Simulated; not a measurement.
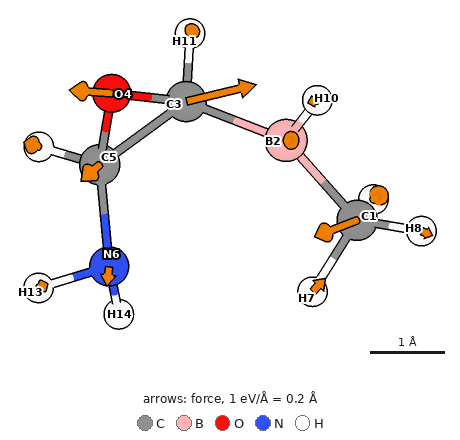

Starting geometry of C3H8BNO with the computed forces as orange arrows. Style: ball-and-stick. Shown face on.

The run was meant to prepare an end point of a later path (hydrogen shift) calculation, from a guessed geometry; whether the relaxed structure still is that end point isn't judged here.

Theory: RKS B3LYP/STO-3G.

Input file:
```yaml
crystal:
  periodic: [false, false, false]
  atoms:
    - { symbol: C, position_ang: [0.652, -1.4285, 1.2933] }
    - { symbol: B, position_ang: [1.2224, -0.2441, 0.369] }
    - { symbol: C, position_ang: [0.5394, 0.1206, -1.0557] }
    - { symbol: O, position_ang: [0.5258, 1.528, -1.1847] }
    - { symbol: C, position_ang: [-0.7503, 0.7862, -1.1225] }
    - { symbol: "N", position_ang: [-1.4213, 1.0618, 0.1632] }
    - { symbol: H, position_ang: [-0.3748, -1.0773, 1.6412] }
    - { symbol: H, position_ang: [1.2999, -1.5413, 2.151] }
    - { symbol: H, position_ang: [0.5229, -2.3045, 0.7369] }
    - { symbol: H, position_ang: [2.2786, 0.2208, 0.6777] }
    - { symbol: H, position_ang: [0.9565, -0.3306, -1.955] }
    - { symbol: H, position_ang: [-1.3143, 0.8524, -2.0332] }
    - { symbol: H, position_ang: [-1.9564, 1.9938, 0.0648] }
    - { symbol: H, position_ang: [-2.1933, 0.3334, 0.2826] }
basis:
  gaussian: { orbitals: STO-3G }
hamiltonian:
  xc: b3lyp
relax:
  f_tol: 0.02
  max_steps: 50
```

Launched with:
```bash
dft run input.yaml --threads 1 --pin off --max-ram 2048MiB --backend cpu --events-out ev --progress --plain --runs-dir out
```

**What follows when this structure is relaxed?**

It isn't relaxed: the largest force vector, on C3, is 4.97 eV/Å. The final displacements have little in common with the starting forces (cosine between the two patterns 0.06). The energy falls by 181.5 kJ/mol in 22 accepted moves (23 points after the start). The largest force component goes from 4.2 to 0.016 eV/Å. The line search rejected the trial step at point 18 of the run, counted from 0. The atom that moves furthest after the best rigid fit is H10 (1.35 Å). Largest moves by element: H 1.35 Å, B 0.75 Å, N 0.54 Å, O 0.44 Å, C 0.29 Å. Among the contacts that change: B2–N6 2.956 → 1.706 Å, C3–O4 1.413 → 1.515 Å, C5–N6 1.476 → 1.560 Å, C3–C5 1.453 → 1.510 Å. New bonds form: B2–N6 (2.96 → 1.71 Å). Bond angles that change, for instance: B2–C3–C5 121.2° → 92.5°, C3–C5–N6 116.7° → 94.5°, B2–C3–H11 118.1° → 134.6°. Among other motions, torsion angles change about C5–N6 by about 25°, O4–C5 by about 20°. Cost: 44 s on 1 thread of Intel(R) Xeon(R) 6975P-C (Granite Rapids), with other jobs on the host, peak memory 0.17 GiB.

Limits of the set-up: STO-3G is a minimal basis, so the numbers are rough.
